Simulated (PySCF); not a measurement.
# C₆H₇FSi: what the fields show

Input

```
{"job": {"kind": "nmr", "xc": "PBE0", "basis": "pcSseg-1"}, "charge": 0, "multiplicity": 1}
C      2.419230     0.530006    -2.204979
C      2.011093     0.369771    -1.084314
Si     1.419739     0.157836     0.638492
C      0.564325    -1.499077     0.966091
F      0.636871    -2.084424     2.207586
C     -0.420944    -0.327958     0.862963
C     -1.371629    -0.307012    -0.248426
C     -2.566289     0.264363    -0.202147
H      2.767726     0.661801    -3.188852
H      2.110396     0.834124     1.716476
H      0.471538    -2.282785     0.219584
H     -0.860926    -0.051342     1.816001
H     -1.030705    -0.782380    -1.159845
H     -3.228539     0.268556    -1.050107
H     -2.926298     0.750853     0.689564
```

Command:

```sh
OMP_NUM_THREADS=1 python probes_run.py task.json out
```

Geometry: GFN2-xTB.

The calculation used PBE0/pcSseg-1, SCF density, gas phase, non-relativistic (PySCF 2.14.0).

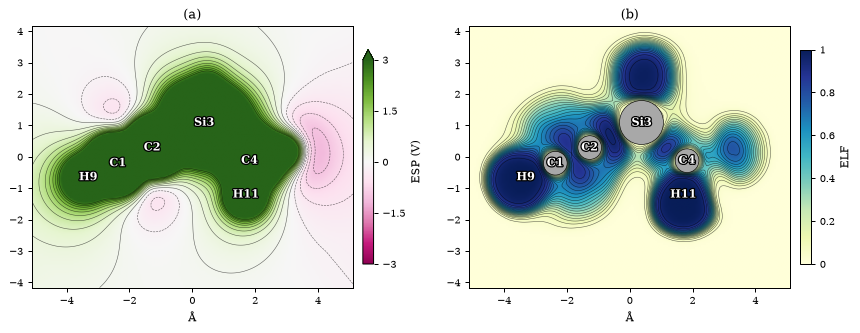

Figure 1. (a) molecular electrostatic potential; (b) ELF on the plane of atoms Si3, C4 and H11. Grey discs cover the atomic cores in the ELF map.

Q: Read the bonding off the picture.

A:
- The plane passes through C, Si and H nuclei.
- C–C (1.20 Å): the ELF peaks at about 0.85 between the atoms; a short, multiple covalent bond.
- C–Si (1.83 Å): the ELF peaks at about 0.95 between the atoms; localised, covalent bonding.
- C–H (1.05 Å): the ELF climbs to about 1 towards the hydrogen, as it does in any bond to H (a covalent bond by its length).
- C–Si (1.89 Å): the ELF peaks at about 0.90 between the atoms: a shared electron pair.
- In this plane, outside the dense part of the molecule, the potential is most negative (−1.1 V) near F5, which lies off the plane.

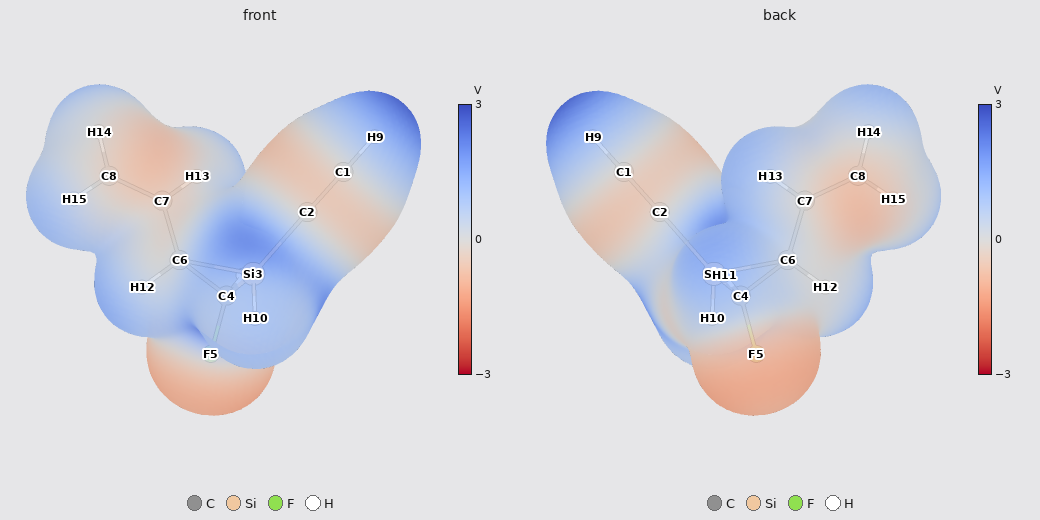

Figure 2. The molecular electrostatic potential painted on the density surface at 0.004 e/bohr³, seen from the front and from behind; red is negative and blue positive.

Q: Which sites attract a positive test charge, and which a negative one?

A: A positive charge is drawn to the negative regions and a negative charge to the positive ones. The most negative region (about −1.1 V) lies over F5, the most positive (about +2.4 V) over H9.

The PBE0/pcSseg-1 NMR shielding run behind this (15 atoms in its input) took 33 s (wall time) on one thread of Arm Neoverse V2, with a peak memory of 0.81 GiB. The host was shared, so the time is rough.
